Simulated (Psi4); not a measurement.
Energy and gradient calculation of CH6BFSi

CH6BFSi, computed with HF/def2-TZVPP, RHF (Psi4 1.11).

The geometry comes from this level: PBE0-D4/def2-TZVP.

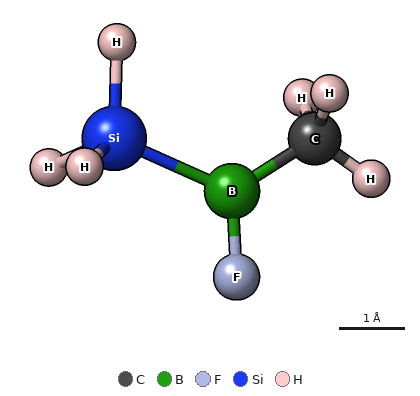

*The structure as given in the input (ball-and-stick view, seen at a tilt).*

Bond lengths as drawn: B–C 1.56 Å, B–F 1.33 Å, B–Si 2.05 Å, C–H 1.09 to 1.10 Å and H–Si 1.49 Å.

The input (run.py)
```python
import psi4

psi4.set_memory(1600000000)
psi4.set_num_threads(1)
psi4.set_output_file('ch6bfsi.out', False)

molecule = psi4.geometry("""
0 1
C     -0.194700     1.062600    -1.173800
B      0.436400    -0.202200    -0.521600
F      1.334700    -0.902100    -1.212300
Si    -0.009900    -0.900200     1.348500
H     -0.019200     1.937900    -0.537600
H      0.178600     1.270800    -2.178600
H     -1.285200     0.955600    -1.212600
H     -0.585400    -2.272200     1.261900
H     -0.994000    -0.026800     2.045400
H      1.222000    -0.974700     2.183600
symmetry c1
""")

psi4.set_options({
    'basis': 'def2-TZVPP',
    'scf_type': 'df',
    'orbital_optimizer_package': 'ooo',
})

e_tot = psi4.gradient('hf')
print('gradient / Eh bohr^-1')
print(e_tot.np.round(6))
```

Run on 1 thread of Intel Xeon @ 2.50GHz (Skylake/Cascade Lake), 16 GiB of memory available, shared host.

Launch command:
```bash
python run.py
```

What the program printed
```
Psi4 1.11 release

gradient() will perform analytic gradient computation.

   => Loading Basis Set <=

    Name: DEF2-TZVPP
    Role: ORBITAL
    Keyword: BASIS

         ---------------------------------------------------------
                                   SCF
                              RHF Reference
                        1 Threads,   1525 MiB Core
         ---------------------------------------------------------

  ==> Geometry <==

    Molecular point group: c1
    Full point group: C1

    Geometry (in Angstrom), charge = 0, multiplicity = 1:

       Center              X                  Y                   Z               Mass
    ------------   -----------------  -----------------  -----------------  -----------------
         C           -0.537366167146     1.469017954167    -1.126995650158    12.000000000000
         B            0.093733832854     0.204217954167    -0.474795650158    11.009305360000
         F            0.992033832854    -0.495682045833    -1.165495650158    18.998403162730
         SI          -0.352566167146    -0.493782045833     1.395304349842    27.976926534650
         H           -0.361866167146     2.344317954167    -0.490795650158     1.007825032230
         H           -0.164066167146     1.677217954167    -2.131795650158     1.007825032230
         H           -1.627866167146     1.362017954167    -1.165795650158     1.007825032230
         H           -0.928066167146    -1.865782045833     1.308704349842     1.007825032230
         H           -1.336666167146     0.379617954167     2.092204349842     1.007825032230
         H            0.879333832854    -0.568282045833     2.230404349842     1.007825032230

  Running in c1 symmetry.

  Rotational constants: A =      0.27083  B =      0.11903  C =      0.08646 [cm^-1]
  Rotational constants: A =   8119.27133  B =   3568.43802  C =   2591.99025 [MHz]
  Nuclear repulsion =  144.503085641562933

  Charge       = 0
  Multiplicity = 1
  Electrons    = 40
  Nalpha       = 20
  Nbeta        = 20

  ==> Algorithm <==

  SCF Algorithm Type is DF.
  DIIS enabled.
  MOM disabled.
  Fractional occupation disabled.
  Guess Type is SAD.
  Energy threshold   = 1.00e-08
  Density threshold  = 1.00e-08
  Integral threshold = 1.00e-12

  ==> Primary Basis <==

  Basis Set: DEF2-TZVPP
    Blend: DEF2-TZVPP
    Number of shells: 83
    Number of basis functions: 219
    Number of Cartesian functions: 246
    Spherical Harmonics?: true
    Max angular momentum: 3

   => Loading Basis Set <=

    Name: (DEF2-TZVPP AUX)
    Role: JKFIT
    Keyword: DF_BASIS_SCF

  ==> Integral Setup <==

  DFHelper Memory: AOs need 0.166 GiB; user supplied 1.118 GiB.
  SCF_SUBTYPE=INCORE selected. In-core MEM_DF algorithm will be used.
  Using in-core AOs.

  ==> MemDFJK: Density-Fitted J/K Matrices <==

    J tasked:                   Yes
    K tasked:                   Yes
    wK tasked:                   No
    Memory [MiB]:              1144
    Algorithm:                 Core
    Schwarz Cutoff:           1E-12
    Mask sparsity (%):       6.5762
    Fitting Condition:        1E-10

   => Auxiliary Basis Set <=

  Basis Set: (DEF2-TZVPP AUX)
    Blend: DEF2-UNIVERSAL-JKFIT
    Number of shells: 149
    Number of basis functions: 463
    Number of Cartesian functions: 546
    Spherical Harmonics?: true
    Max angular momentum: 4

  Minimum eigenvalue in the overlap matrix is 4.4477895906E-04.
  Reciprocal condition number of the overlap matrix is 5.5389583297E-05.
    Using symmetric orthogonalization.

  ==> Pre-Iterations <==

  SCF Guess: Superposition of Atomic Densities via on-the-fly atomic UHF (no occupation information).

   -------------------------
    Irrep   Nso     Nmo
   -------------------------
     A        219     219
   -------------------------
    Total     219     219
   -------------------------

  ==> Iterations <==

                           Total Energy        Delta E     RMS |[F,P]|

   @DF-RHF iter SAD:  -453.48856952571936   -4.53489e+02   0.00000e+00
   @DF-RHF iter   1:  -454.41575973710394   -4.54416e+02   2.18184e-03 ADIIS+DIIS
   @DF-RHF iter   2:  -454.52338667658228   -1.07627e-01   1.01143e-03 ADIIS+DIIS
   @DF-RHF iter   3:  -454.54314023821405   -1.97536e-02   2.10083e-04 ADIIS+DIIS
   @DF-RHF iter   4:  -454.54540553742856   -2.26530e-03   8.11734e-05 ADIIS+DIIS
   @DF-RHF iter   5:  -454.54568563777786   -2.80100e-04   1.87797e-05 DIIS
   @DF-RHF iter   6:  -454.54570173333389   -1.60956e-05   3.84159e-06 DIIS
   @DF-RHF iter   7:  -454.54570255645228   -8.23118e-07   1.11603e-06 DIIS
   @DF-RHF iter   8:  -454.54570262879599   -7.23437e-08   3.40695e-07 DIIS
   @DF-RHF iter   9:  -454.54570263572475   -6.92876e-09   1.37396e-07 DIIS
   @DF-RHF iter  10:  -454.54570263644143   -7.16682e-10   6.49317e-08 DIIS
   @DF-RHF iter  11:  -454.54570263661230   -1.70871e-10   6.75779e-09 Converged
  Energy and wave function converged.

  ==> Post-Iterations <==

    Orbital Energies [Eh]
    ---------------------

    Doubly Occupied:

       1A    -68.758462     2A    -26.297728     3A    -11.207602
       4A     -7.656717     5A     -6.110728     6A     -4.216918
       7A     -4.216913     8A     -4.216543     9A     -1.610073
      10A     -0.967119    11A     -0.778980    12A     -0.727082
      13A     -0.681074    14A     -0.671158    15A     -0.579527
      16A     -0.557568    17A     -0.538264    18A     -0.479464
      19A     -0.479065    20A     -0.406846

    Virtual:

      21A      0.085619    22A      0.111055    23A      0.149037
      24A      0.152994    25A      0.166901    26A      0.169966
      27A      0.197877    28A      0.205582    29A      0.208089
      30A      0.257993    31A      0.272234    32A      0.278207
      33A      0.297863    34A      0.301441    35A      0.321168
      36A      0.340832    37A      0.347806    38A      0.372559
      39A      0.415637    40A      0.421208    41A      0.444375
      42A      0.461126    43A      0.478757    44A      0.521402
      45A      0.546690    46A      0.565691    47A      0.584670
      48A      0.627074    49A      0.633799    50A      0.657721
      51A      0.687316    52A      0.714093    53A      0.749205
      54A      0.772595    55A      0.798519    56A      0.818860
      57A      0.820739    58A      0.837720    59A      0.860426
      60A      0.860812    61A      0.913689    62A      0.926749
      63A      0.963712    64A      0.982121    65A      1.025759
      66A      1.037515    67A      1.055770    68A      1.058083
      69A      1.072008    70A      1.090194    71A      1.144363
      72A      1.145912    73A      1.173212    74A      1.204279
      75A      1.214550    76A      1.222326    77A      1.224612
      78A      1.257062    79A      1.310651    80A      1.336894
      81A      1.379376    82A      1.397782    83A      1.401347
      84A      1.433368    85A      1.457377    86A      1.474120
      87A      1.480766    88A      1.525080    89A      1.551406
      90A      1.561588    91A      1.567223    92A      1.603297
      93A      1.613730    94A      1.645987    95A      1.654568
      96A      1.679643    97A      1.688945    98A      1.700697
      99A      1.749737   100A      1.797394   101A      1.833805
     102A      1.865709   103A      1.884954   104A      1.912382
     105A      2.025894   106A      2.046182   107A      2.065397
     108A      2.153489   109A      2.202823   110A      2.219919
     111A      2.241744   112A      2.317616   113A      2.365293
     114A      2.432052   115A      2.469308   116A      2.502298
     117A      2.523257   118A      2.567982   119A      2.668392
     120A      2.752694   121A      2.813746   122A      2.896899
     123A      2.924234   124A      2.990665   125A      3.009733
     126A      3.036159   127A      3.080278   128A      3.092507
     129A      3.135577   130A      3.149222   131A      3.175960
     132A      3.214566   133A      3.308010   134A      3.362197
     135A      3.379424   136A      3.452546   137A      3.456485
     138A      3.497479   139A      3.508737   140A      3.545087
     141A      3.573519   142A      3.626138   143A      3.659666
     144A      3.666507   145A      3.669212   146A      3.682119
     147A      3.769293   148A      3.784301   149A      3.822412
     150A      3.835981   151A      3.848809   152A      3.887894
     153A      3.911647   154A      3.959976   155A      4.005924
     156A      4.011483   157A      4.018922   158A      4.043831
     159A      4.051259   160A      4.093944   161A      4.132955
     162A      4.140844   163A      4.176584   164A      4.184847
     165A      4.227700   166A      4.250535   167A      4.264453
     168A      4.270825   169A      4.297002   170A      4.351464
     171A      4.367031   172A      4.411851   173A      4.412525
     174A      4.457907   175A      4.477291   176A      4.496296
     177A      4.517901   178A      4.586357   179A      4.603632
     180A      4.740190   181A      4.816959   182A      4.871720
     183A      4.889086   184A      4.933112   185A      4.985633
     186A      5.045438   187A      5.092224   188A      5.166742
     189A      5.394106   190A      5.412766   191A      5.481769
     192A      5.488295   193A      5.554110   194A      5.610637
     195A      5.663029   196A      5.719120   197A      5.741771
     198A      5.786261   199A      5.971913   200A      5.977143
     201A      7.132920   202A      7.321899   203A      7.358730
     204A      7.406196   205A      7.407332   206A      7.526562
     207A      7.548895   208A      7.643154   209A      7.744077
     210A      7.821878   211A      9.001004   212A      9.069560
     213A      9.383931   214A      9.508326   215A      9.535337
     216A     12.736177   217A     15.799632   218A     24.607396
     219A     58.991602

    Final Occupation by Irrep:
              A
    DOCC [    20 ]
    NA   [    20 ]
    NB   [    20 ]

  @DF-RHF Final Energy:  -454.54570263661242

   => Energetics <=

    Nuclear Repulsion Energy =            144.5030856415629330
    One-Electron Energy =                -915.7819172534648260
    Two-Electron Energy =                 316.7331289752894463
    Total Energy =                       -454.5457026366124182

Computation Completed

Properties will be evaluated at   0.000000,   0.000000,   0.000000 [a0]

Properties computed using the SCF density matrix

 Multipole Moments:

 ------------------------------------------------------------------------------------
     Multipole            Electronic (a.u.)      Nuclear  (a.u.)        Total (a.u.)
 ------------------------------------------------------------------------------------

 L = 1.  Multiply by 2.5417464519 to convert [e a0] to [Debye]
 Dipole X            :          4.0322203           -4.3508047           -0.3185844
 Dipole Y            :         -2.9258554            3.3830220            0.4571666
 Dipole Z            :         -3.3667713            3.3103731           -0.0563983
 Magnitude           :                                                    0.5600697

 ------------------------------------------------------------------------------------

	total time  =          4 seconds =       0.07 minutes

         ------------------------------------------------------------
                                   SCF GRAD
         ------------------------------------------------------------

  ==> Geometry <==

    Molecular point group: c1
    Full point group: C1

    Geometry (in Angstrom), charge = 0, multiplicity = 1:

       Center              X                  Y                   Z               Mass
    ------------   -----------------  -----------------  -----------------  -----------------
         C           -0.537366167146     1.469017954167    -1.126995650158    12.000000000000
         B            0.093733832854     0.204217954167    -0.474795650158    11.009305360000
         F            0.992033832854    -0.495682045833    -1.165495650158    18.998403162730
         SI          -0.352566167146    -0.493782045833     1.395304349842    27.976926534650
         H           -0.361866167146     2.344317954167    -0.490795650158     1.007825032230
         H           -0.164066167146     1.677217954167    -2.131795650158     1.007825032230
         H           -1.627866167146     1.362017954167    -1.165795650158     1.007825032230
         H           -0.928066167146    -1.865782045833     1.308704349842     1.007825032230
         H           -1.336666167146     0.379617954167     2.092204349842     1.007825032230
         H            0.879333832854    -0.568282045833     2.230404349842     1.007825032230

  Nuclear repulsion =  144.503085641562933

  ==> Basis Set <==

  Basis Set: DEF2-TZVPP
    Blend: DEF2-TZVPP
    Number of shells: 83
    Number of basis functions: 219
    Number of Cartesian functions: 246
    Spherical Harmonics?: true
    Max angular momentum: 3

  ==> DFJKGrad: Density-Fitted SCF Gradients <==

    Gradient:                    1
    J tasked:                  Yes
    K tasked:                  Yes
    wK tasked:                  No
    Integrals threads:           1
    Memory [MiB]:             1144
    Schwarz Cutoff:          1E-12
    Fitting Condition:       1E-10

   => Auxiliary Basis Set <=

  Basis Set: (DEF2-TZVPP AUX)
    Blend: DEF2-UNIVERSAL-JKFIT
    Number of shells: 149
    Number of basis functions: 463
    Number of Cartesian functions: 546
    Spherical Harmonics?: true
    Max angular momentum: 4

  -Total Gradient:
     Atom            X                  Y                   Z
    ------   -----------------  -----------------  -----------------
       1        0.005299959515    -0.009953051354     0.004605004208
       2       -0.008700708141     0.007724587090     0.005110501947
       3        0.005806590455    -0.004814543913    -0.004010249196
       4        0.001120683521     0.004302476336    -0.008239019656
       5        0.000129774049     0.004114664113     0.003675291421
       6        0.002237504545     0.000885909764    -0.005499454865
       7       -0.005461124729    -0.000242094165     0.000675778044
       8       -0.001135041595    -0.003354438262    -0.000088386652
       9       -0.002234346811     0.001818890893     0.001770674973
      10        0.002936709190    -0.000482400501     0.001999859770

	total time  =          3 seconds =       0.05 minutes
```

Standard output
```
gradient / Eh bohr^-1
[[ 5.300e-03 -9.953e-03  4.605e-03]
 [-8.701e-03  7.725e-03  5.111e-03]
 [ 5.807e-03 -4.815e-03 -4.010e-03]
 [ 1.121e-03  4.302e-03 -8.239e-03]
 [ 1.300e-04  4.115e-03  3.675e-03]
 [ 2.238e-03  8.860e-04 -5.499e-03]
 [-5.461e-03 -2.420e-04  6.760e-04]
 [-1.135e-03 -3.354e-03 -8.800e-05]
 [-2.234e-03  1.819e-03  1.771e-03]
 [ 2.937e-03 -4.820e-04  2.000e-03]]
```

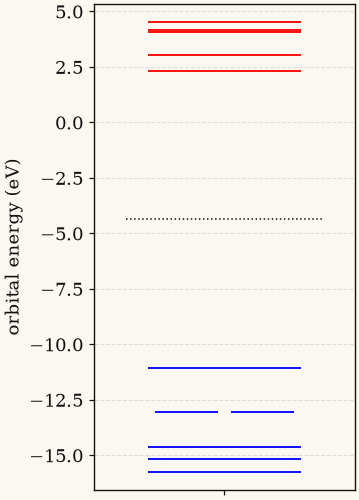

*Orbital energies near the frontier; the dotted line parts filled from empty levels, and levels within 0.02 eV of each other stand side by side.*

Highest filled −11.07 eV, lowest empty 2.33 eV, 13.40 eV apart.

Results in brief

| quantity | value |
| --- | --- |
| outcome | converged |
| total energy | −454.545703 hartree |
| basis functions | 219 |
| largest force | 0.653 eV/Å |
| HOMO | −11.07 eV |
| LUMO | 2.33 eV |
| dipole moment | 1.42 D |
| wall time | 9.6 s |
| peak memory | 0.4 GiB |
